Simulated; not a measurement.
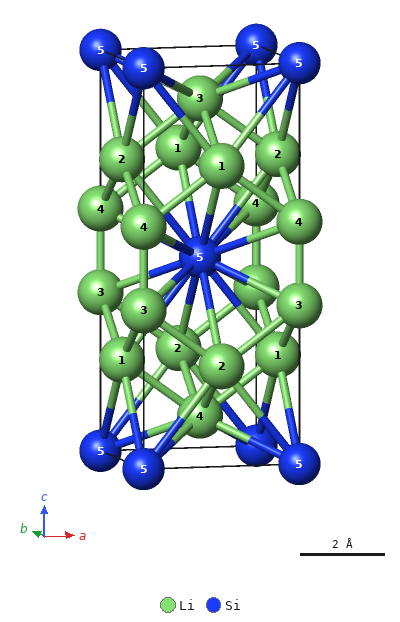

**Figure 1.** The structure (ball-and-stick view of the cell 2 times as large as that of the calculation, set on its symmetry axes, seen slightly off an axis; atoms are numbered from 1 in the order of the input). An atom can appear more than once, as a periodic image.

# Run report: Li4Si, single-point calculation

The run: single-point calculation of Li4Si (I4/mmm, 5 atoms in the cell). Method and program: DFT PBE, scalar-relativistic, plane waves, PAW, no spin polarisation.

The structure was made by a generator, so it may or may not be a known phase. Figures and captions count atoms from 1; the log counts them from 0 in places.

## Input file
```yaml
crystal:
  lattice:
    - [-1.9424693, 1.9424693, 4.84912009]
    - [1.9424693, -1.9424693, 4.84912009]
    - [1.9424693, 1.9424693, -4.84912009]
  atoms:
    - { symbol: Li, position: [0.75, 0.25, 0.5] }
    - { symbol: Li, position: [0.25, 0.75, 0.5] }
    - { symbol: Li, position: [0.39572001, 0.39572001, 0.0] }
    - { symbol: Li, position: [0.60427999, 0.60427999, 0.0] }
    - { symbol: Si, position: [0.0, 0.0, 0.0] }
basis:
  ecutwfc: 420
kpoints:
  mp_grid: { grid: [6, 6, 6] }
hamiltonian:
  xc: pbe
scf:
  occupations: { method: gaussian, width: 0.1 }
  lower_state_search: "off"
output:
  forces: true
  stress: true
  eigenvalues: true
```

Launched with:
```bash
dft run input.yaml --threads 1 --pin off --max-ram 2560MiB --backend cpu --events-out ev --progress --plain --runs-dir out
```

## Log
```
basis.fft_grid_basis auto: the FFT boxes are laid along the combinations [[1, 0, 1], [0, 1, 1], [0, 0, 1]] of the cell's own vectors, 3.885, 3.885 and 5.573 Å long. The dense box has 27×27×40 points. Along the cell's own vectors, as sized, it would have 40×40×40, 2.19 times as many. Of the 16 symmetry operations that the crystal satisfies within crystal.symmetry.tolerance (time reversal apart; of a slab, those that keep its plane) the dense box along the cell's own vectors carries 16, and the one as laid loses 12 of those. basis.fft_grid_basis: typed keeps the cell's own vectors: state it where this run's energies or levels are differenced outside the engine with another run's, or held beside a run that keeps those vectors.
Engine: dft, x86_64-unknown-linux-gnu
Pseudopotentials: kind: paw
Pseudopotential: Li, paw, valence charge 3, recommended cutoff 420 eV (normal), Li.paw
Pseudopotential: Si, paw, valence charge 4, recommended cutoff 420 eV (normal), Si.paw
Functional definition: PBE
  parameter kappa = 0.804
  parameter beta = 0.06672455060314922
  exchange = pbe_x(kappa = kappa, mu = beta*pi^2/3)
  correlation = pbe_c(beta = beta)
Crystal: 5 atoms, lattice volume = 73.187 Å³
Basis set: ecut = 420 eV, 1453 PW (Γ), FFT grids on a1+a3, a2+a3, a3, exchange–correlation on 54×54×80 points (8 copies of the dense FFT grid, shifted against one another)
Bands: 13, of which v1, the nominal top of the filled ones, is band 8 counted from 1 (7 counted from 0)
Symmetry: 16 space group operations
Space group: I4/mmm (ITA 139), of the structure as read, at distance tolerance 4.2e-5 Å
k-points: 30 of 216
Non-local potential: Li, projectors of the file, l = 0: 3, l = 1: 2, l = 2: 1
Non-local potential: Si, projectors of the file, l = 0: 2, l = 1: 2, l = 2: 2
PAW form: soft (Blöchl's): semilocal exchange-correlation on the pseudo side does not see the compensation charge
PAW one-centre angular grid: Li, 110 points (default); XC on 64 Gauss nodes
PAW one-centre angular grid: Si, 110 points (default); XC on 64 Gauss nodes
Initial density: superposition of atomic densities (neutral atoms: chi_scale 0, normalization atom), corrected by the library's trained network
Initial wavefunctions: pseudopotential atomic-orbital guess
Functional: x = pbe(κ = 0.804, μ = 0.2195149727645171), c = pbe(β = 0.06672455060314922)
SCF iter   1: F=—  HF=-1453.222806 eV  |F-HF|=—  |Δ(HF+E_count)|=         —  Δρ=5.22e-3  dr2=7.44e-2  ethr=1.77e-3  ⟨swp⟩=5.1  Hψ=2216  notcnv=0
preconditioner: auto → Kerker (q_TF=auto, 2.118 Å⁻¹)  [metal: Δε(μ)=0.028 eV  Ē_g=6.017 eV  σ=0.100 eV  W_gap=0.16  n_scr=10 (ndim 8)  ℏωp=12.3 eV  f_vac=0.000  D(μ)=2.17/eV (n_scr^D=14)]
SCF iter   2: F=—  HF=-1453.210824 eV  |F-HF|=—  |Δ(HF+E_count)|=   1.20e-2  Δρ=2.69e-3  dr2=1.62e-2  ethr=4.65e-4  ⟨swp⟩=1.0  Hψ=630  notcnv=0
SCF iter   3: F=—  HF=-1453.207242 eV  |F-HF|=—  |Δ(HF+E_count)|=   3.58e-3  Δρ=8.35e-4  dr2=1.06e-3  ethr=1.01e-4  ⟨swp⟩=1.2  Hψ=383  notcnv=0
SCF iter   4: F=—  HF=-1453.207017 eV  |F-HF|=—  |Δ(HF+E_count)|=   2.26e-4  Δρ=1.67e-4  dr2=3.00e-5  ethr=6.62e-6  ⟨swp⟩=2.0  Hψ=466  notcnv=0
SCF iter   5: F=—  HF=-1453.207019 eV  |F-HF|=—  |Δ(HF+E_count)|=   2.30e-6  Δρ=2.67e-5  dr2=1.22e-6  ethr=1.87e-7  ⟨swp⟩=2.1  Hψ=448  notcnv=0
SCF iter   6: F=-1453.207019 eV  HF=-1453.207019 eV  |F-HF|=1.23e-8  |Δ(HF+E_count)|=   1.82e-7  Δρ=6.25e-6  dr2=4.40e-8  ethr=6.25e-10  ⟨swp⟩=6.7  Hψ=1741  notcnv=0
SCF 1 converged in 6 iterations: F = -1453.207019 eV  dr2 = 4.40e-8
  greatest PAW one-centre occupation: 1.000 electrons in one spin orbital (limit 2), on the Li atom at site 1 (counted from 0), in its partial waves of l = 0
```

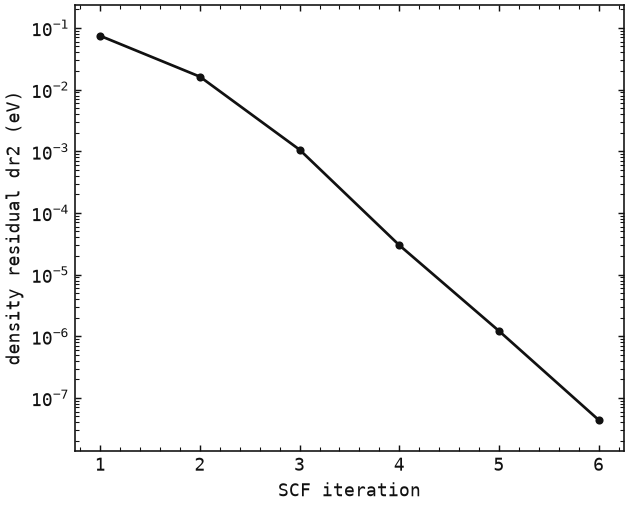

**Figure 2.** Convergence of the self-consistent field: density residual dr2 against the SCF iteration. The residual falls at every step.

```
SCF converged after 6 iterations
Free energy (F): -1453.207019 eV
Harris-Foulkes:  -1453.207019 eV  (|F-HF|=1.23e-8)
Internal energy: -1453.192383 eV  (E = F + TS)
E sigma→0 (E₀):  -1453.199701 eV
Entropy (-TS):   -0.014636 eV (-2.927 meV/atom)
Fermi energy:    3.930344 eV
--- Per-component energies (eV) ---
  E_band       = -336.970757
  E_kinetic    = 127.001227
  E_local      = -491.529647  (includes V_loc(G=0)·N_el)
  E_nonlocal   = -107.058336
  E_hartree    = 143.905743
  E_xc         = -96.968534
  E_vxc        = -100.578276  (∫ρ·V_xc dr)
  E_paw        = -596.424549  (= ΣΔE_a)
  E_vpaw       = -52.616107  (= ΣTr[D̂ρ^β])
  E_aug_tail   = 0.000048  (compensation charges beyond the density's cutoff)
  E_ewald      = -432.118335
  E_smearing   = -0.014636  (= −TS)
  E_closure    = -0.000000  (closes the sum)
  Σ components = -1453.207019   (vs F -1453.207019, Δ=0.00e0)
--- Forces (eV/Å), atoms counted from 1 ---
  atom   1  Li    -0.00000000     0.00000000     0.00000000
  atom   2  Li     0.00000000     0.00000000    -0.00000000
  atom   3  Li     0.00000000     0.00000000     0.31262095
  atom   4  Li    -0.00000000    -0.00000000    -0.31262095
  atom   5  Si     0.00000000    -0.00000000    -0.00000000
  max |Σ_I F_I| component: 5.55e-17 eV/Å
--- Stress (GPa, compression-positive) ---
        3.377592       0.000000       0.000000
        0.000000       3.377592      -0.000000
        0.000000       0.000000       0.226989
  P = ⅓ Tr σ = 2.3274 GPa (23.274 kbar)
--- Band table (eV; the first three rows and the last of 30) ---
  k-point 0: bands = ["-43.1407", "-42.9810", "-42.7206", "-42.6923", "-4.0773", "2.0299", "2.9760", "4.5410", "4.5410", "6.0820", "6.0820", "7.7545", "7.8526"]
  k-point 1: bands = ["-43.1373", "-42.9810", "-42.7186", "-42.6973", "-3.7411", "2.2008", "3.1511", "3.1654", "3.7032", "5.0815", "5.7890", "8.6608", "9.7399"]
  k-point 2: bands = ["-43.1307", "-42.9808", "-42.7144", "-42.7073", "-2.8172", "1.7420", "2.0605", "2.2831", "3.9688", "4.9462", "5.2807", "6.1802", "9.2614"]
  k-point 29: bands = ["-43.1279", "-43.0004", "-42.7140", "-42.6924", "-3.8555", "-0.0957", "3.6722", "3.6722", "7.3847", "8.1201", "8.2019", "8.2488", "9.0228"]
```

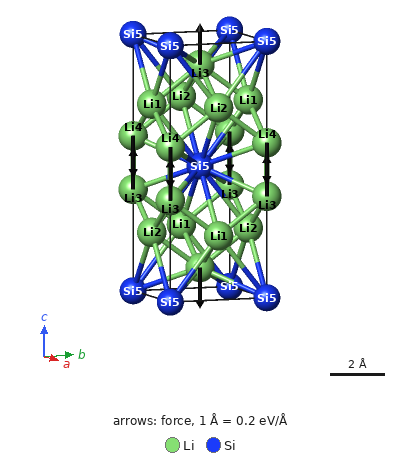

**Figure 3.** Forces on the atoms as black arrows (ball-and-stick view of the cell 2 times as large as that of the calculation, set on its symmetry axes, seen slightly off an axis; atoms are numbered from 1 in the order of the input). The largest act on Li3, Li4 (0.31 eV/Å). The geometry is not a stationary point of this energy.

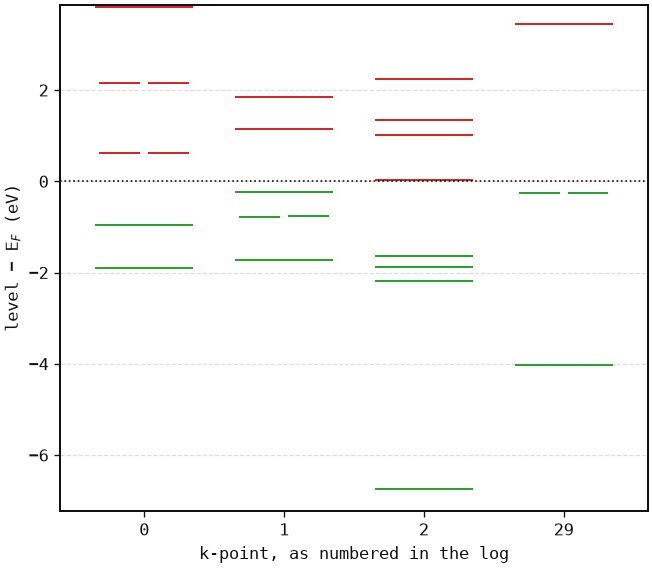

**Figure 4.** Kohn–Sham levels near the Fermi level (dotted) at the few k-points that the log prints; levels within 0.02 eV of each other stand side by side. The system is metallic on the full mesh.

## Key numbers

- outcome: converged
- space group (tolerance 0.01 Å): I4/mmm (139)
- electrons treated: 16
- free energy: −1453.2070 eV
- Fermi energy: 3.930 eV
- gap on the k-point mesh: none (metallic)
- pressure: 2.33 GPa
- largest force (length of the vector): 0.313 eV/Å
- hardware: 1 thread of AMD EPYC (Zen 4), 16 GiB of memory available, shared host
- wall time: 0.92 s
- peak memory: 0.38 GiB
